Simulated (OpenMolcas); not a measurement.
# NaBr (SMILES [Na][Br]) at CCSD(T)/cc-pVDZ

Aim: the vertical electron affinity of NaBr at CCSD(T)/cc-pVDZ, from 2 runs. 

The results are computed with OpenMolcas 26.06.

### 1 The molecule

NaBr has 2 atoms, charge 0, and is taken as a singlet. SMILES: `[Na][Br]`. Geometry: a GFN2-xTB relaxation, a rough one for these elements and not checked as a minimum.

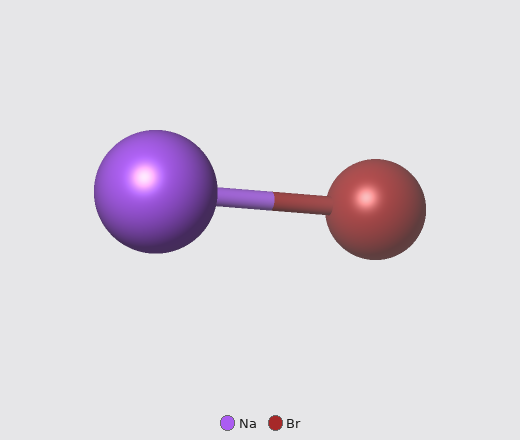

Viewed from a chosen angle; sodium purple, bromine red.

### 2 The energy at CCSD(T)/cc-pVDZ

struct.xyz reads:

```xyz
2

Na     1.061720    -0.377460     0.534650
Br    -1.061720     0.377460    -0.534650
```

job.inp reads:

```
* BrNa CCSD(T)
&gateway
baslib=$CurrDir
coord=struct.xyz
basis=cc-pVDZ
group=NoSym
&seward
&scf
prorbitals=0
&rasscf
fileorb=$Project.ScfOrb
spin=1
nactel=0 0 0
inactive=23
ras2=0
outorbitals=Canonical
orblisting=Nothing
&motra
jobiph
frozen=10
&ccsdt
cct
triples=2
iterations=50
extrapolation=5 4
```

The basis set cc-pVDZ is read from a file made from the Basis Set Exchange's data (not shown).

Run with:

```sh
$ export MOLCAS_MEM=1860
$ pymolcas job.inp > job.log
```

The program printed:

```text
--- Start Module: gateway ---
[...]
--- Stop Module: gateway /rc=_RC_ALL_IS_WELL_ ---
[...]
      Basis functions           45
[...]
       Convergence after   9 Iterations
[...]
::    Total SCF energy                              -2734.3230165360
[...]
      Total spin, S                                     0.0000000000
[...]
      Number of active orbitals                  0
[...]
      Spin quantum number                      0.0
[...]
      Active orbitals                            0
[...]
      Number of CSFs                             1
[...]
      Number of root(s) required                 1
[...]
      Convergence after  4 iterations
[...]
      Natural orbitals and occupation numbers for root  1
      ************************************************************************************************************************
      *                                                    Final results                                                     *
      ************************************************************************************************************************
[...]
::    RASSCF root number  1 Total energy:  -2734.32301654
[...]
      Total electronic charge=   46.000000
      Total            charge=   -0.000000
[...]
      Dipole Moment (debye):
      Origin of the operator (angstrom)=   -0.5827    0.2072   -0.2934
                   X=  7.9457E+00               Y= -2.8248E+00               Z=  4.0012E+00           Total=  9.3340E+00
      Quadrupole Moment (debye*angstrom):
[...]
--- Start Module: motra ---
[...]
      *** WARNING: Default frozen orbitals is overwritten by user input.
      *** Default values:  16
[...]
--- Stop Module: motra /rc=_RC_ALL_IS_WELL_ ---
--- Start Module: ccsdt ---
[...]
      Convergence after                    12  Iterations
      Total energy (diff) :   -2734.46648664       0.00000004
[...]
 METHOD                       : CCSD+T(CCSD)+<T3(1)WT1> = CCSD(T)
[...]
       CCSD     =     -2734.4664866404119
[...]
--- Stop Module: ccsdt /rc=_RC_ALL_IS_WELL_ ---
[...]
```

Wall time 4.8 s (1 thread of Arm Neoverse V2, shared host); peak memory 0.38 GiB.

### 3 The doublet anion at the same level

struct.xyz is that of step 2.

job.input reads:

```
>>> EXPORT MOLCAS_PRINT=2

&GATEWAY
 BasLib=$CurrDir
 Coord=struct.xyz
 Basis=cc-pVDZ
 Group=NoSym

&SEWARD

&SCF
 UHF
 Charge=-1
 Spin=2
 PrOrbitals=0

&RASSCF
 FileOrb=$Project.UnaOrb
 Spin=2
 Nactel=1 0 0
 Inactive=23
 Ras2=1
 OutOrbitals=Canonical
 OrbListing=Nothing

&MOTRA
 JobIph
 Frozen=10

&CCSDT
 CCT
 Triples=3
 Iterations=50
 Extrapolation=5 4
```

The basis set cc-pVDZ is read from a file made from the Basis Set Exchange's data (not shown).

Run with:

```sh
$ export MOLCAS_MEM=1860
$ pymolcas job.input > job.log
```

The program printed:

```text
--- Start Module: gateway ---
[...]
--- Stop Module: gateway /rc=_RC_ALL_IS_WELL_ ---
[...]
      Basis functions           45
[...]
       Convergence after  14 Iterations
[...]
::    Total SCF energy                              -2734.3424280904
[...]
      Total spin, S                                     0.5001169804
[...]
      Number of active orbitals                  1
[...]
      Spin quantum number                      0.5
[...]
      Active orbitals                            1
[...]
      Number of CSFs                             1
[...]
      Number of root(s) required                 1
[...]
      Convergence after  7 iterations
[...]
      printout of CI-coefficients larger than  0.05 for root  1
      energy=   -2734.342388
      conf/sym  1     Coeff  Weight
             1  u   1.00000 1.00000
      Natural orbitals and occupation numbers for root  1
      sym 1:   1.000000
      ************************************************************************************************************************
      *                                                    Final results                                                     *
[...]
::    RASSCF root number  1 Total energy:  -2734.34238803
[...]
      Total electronic charge=   47.000000
      Total            charge=   -1.000000
[...]
      Dipole Moment (debye):
      Origin of the operator (angstrom)=   -0.5827    0.2072   -0.2934
                   X= -5.4985E+00               Y=  1.9548E+00               Z= -2.7689E+00           Total=  6.4592E+00
      Center of Charge (angstrom)
[...]
--- Start Module: motra ---
[...]
      *** WARNING: Default frozen orbitals is overwritten by user input.
      *** Default values:  16
[...]
--- Stop Module: motra /rc=_RC_ALL_IS_WELL_ ---
--- Start Module: ccsdt ---
[...]
      Convergence after                    13  Iterations
      Total energy (diff) :   -2734.48663998      -0.00000005
[...]
 METHOD                       : CCSD+T(CCSD)+<T3(1)WT1>+<T3(1)UT2> = CCSD(T)
[...]
       CCSD     =     -2734.4866399767420
[...]
--- Stop Module: ccsdt /rc=_RC_ALL_IS_WELL_ ---
[...]
```

Run time: 6 s. Hardware: 1 thread of Arm Neoverse V2, shared host; peak memory 0.38 GiB.

### 4 What came out

Level: CCSD(T)/cc-pVDZ, 10 core orbitals frozen.

| quantity | value |
| --- | --- |
| singlet NaBr: total energy | -2734.46856 Eh |
| singlet NaBr: dipole moment (mean-field density) | 9.33 D |
| singlet NaBr: HOMO energy (Hartree–Fock orbitals) | -8.87 eV |
| singlet NaBr: LUMO energy (Hartree–Fock orbitals) | -0.46 eV |
| singlet NaBr: HOMO–LUMO gap (Hartree–Fock orbitals) | 8.41 eV |
| singlet NaBr: correlation energy (10 core orbitals frozen) | -145.5 mEh |
| singlet NaBr: (T) correction | -2.07 mEh |
| doublet anion: total energy | -2734.48865 Eh |
| doublet anion: (T) correction | -2.01 mEh |
| vertical electron affinity (to the doublet anion) | 0.547 eV |

**Reading.** At fixed nuclei the extra electron is bound by 0.55 eV (52.8 kJ/mol). The basis has no diffuse functions, so the error can pass this value. The triples (singlet NaBr) make up 1.4 % of the correlation energy.
